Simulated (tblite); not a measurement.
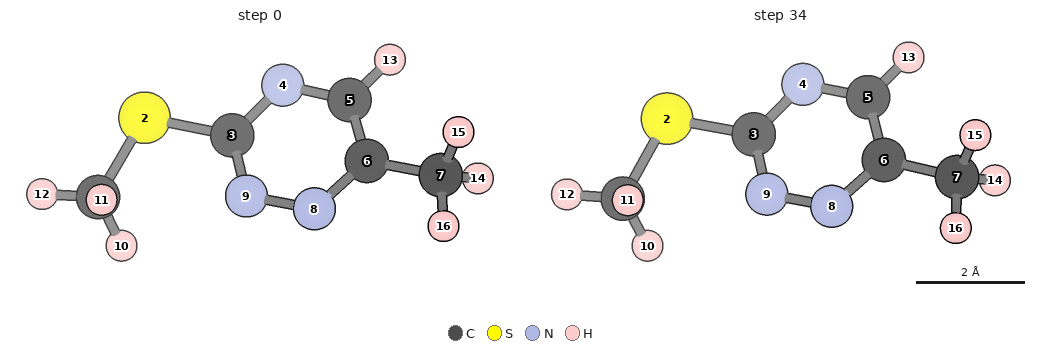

The structure of C5H7N3S before (left) and after (right) a relaxation, at one scale.

Style: ball-and-stick. Shown at a tilt.

These are results of GFN2-xTB geometry optimisation, gas phase (tblite 0.8.0), not measurements. 

Q: Summarise the run.

A: An H atom moves most after the best rigid fit: 0.15 Å. By element the largest moves are H 0.15 Å, C 0.10 Å, N 0.08 Å, S 0.05 Å. Among the contacts that change: N–N 1.362 → 1.300 Å, C–N 1.346 → 1.310 Å, C–N 1.354 → 1.326 Å, C–S 1.761 → 1.734 Å. Bond angles that change, for instance: S–C–H 109.1° → 106.3°, N–C–C 123.5° → 120.9°, H–C–H 108.6° → 110.9°. After 34 geometry steps the energy has fallen by 23.4 kJ/mol.
